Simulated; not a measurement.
**In₃Sb₂N: density, localisation and related maps**

```yaml
crystal:
  lattice:
    - [4.21126, 0.00000, 0.00000]
    - [0.00000, 12.90629, 0.00000]
    - [0.00000, 0.00000, 5.99684]
  atoms:
    - { symbol: N, position: [0.00000, 0.00000, 0.00398] }
    - { symbol: N, position: [0.50000, 0.50000, 0.50398] }
    - { symbol: In, position: [0.50000, 0.00000, 0.17369] }
    - { symbol: In, position: [0.00000, 0.50000, 0.67369] }
    - { symbol: Sb, position: [0.50000, 0.83668, 0.49155] }
    - { symbol: Sb, position: [0.00000, 0.33668, 0.99155] }
    - { symbol: In, position: [0.50000, 0.36352, 0.29461] }
    - { symbol: In, position: [0.00000, 0.86352, 0.79461] }
    - { symbol: Sb, position: [0.50000, 0.16332, 0.49155] }
    - { symbol: Sb, position: [0.00000, 0.66332, 0.99155] }
    - { symbol: In, position: [0.50000, 0.63648, 0.29461] }
    - { symbol: In, position: [0.00000, 0.13648, 0.79461] }
```

Space group Imm2; started from the ordered alloy on zincblende lattice prototype, which need not be the ambient phase.

Level of theory: DFT, HSE06, plane waves, PAW.

Core electrons are frozen (PAW), and the valence fields are smoothed inside the atomic spheres.

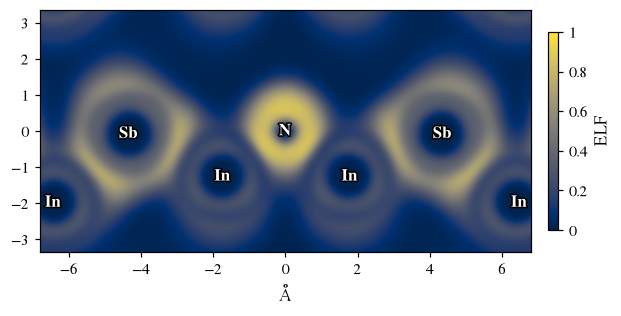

Figure 1. Electron localisation function on the (100) plane of the conventional cell.

Q: Interpret the plot.

A: The plane passes through N, In and Sb nuclei. In–N (2.16 Å): the ELF peaks at about 0.85 in the valence shell of N, 0.6 Å from its nucleus, and is about 0.25 at the midpoint: no shared electron pair shows on this line.

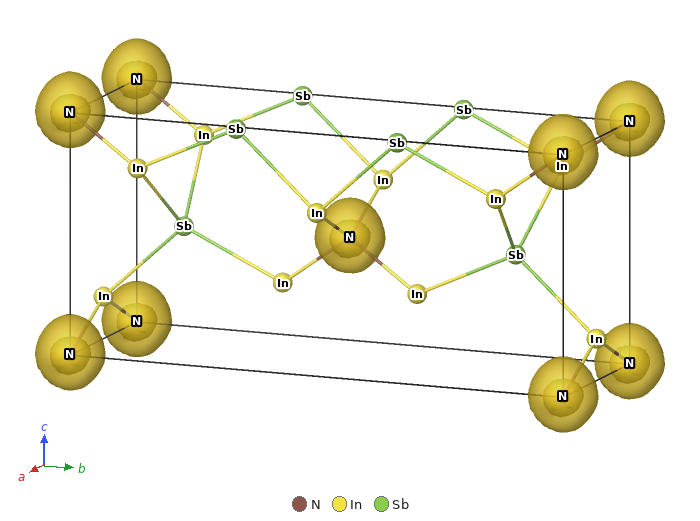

Figure 2. Isosurface of the ELF at 0.75 (yellow), seen slightly off an axis. Only the valence region is drawn (cores and ρ < 0.01 e/Å³ removed). Sticks mark near contacts.

Q: Describe the localisation domains.

A: The ELF exceeds this value in two regions wrapped around N (the valence shell of each), counted in one cell of 12 atoms. Regions shared between cells count once. Profiles from the grid: In–Sb (2.80 Å): the ELF peaks at about 0.70 between the atoms.

The HSE06 single point behind this (6 atoms in its input) took 4.4 min (wall time) on 4 threads of Arm Neoverse V1, with a peak memory of 4 GiB. Launch command: `dft run input.yaml --threads 4 --pin off --max-ram 6451MiB --backend cpu --events-out ev --progress --plain --runs-dir out`. The host was shared, and the program was a development build.
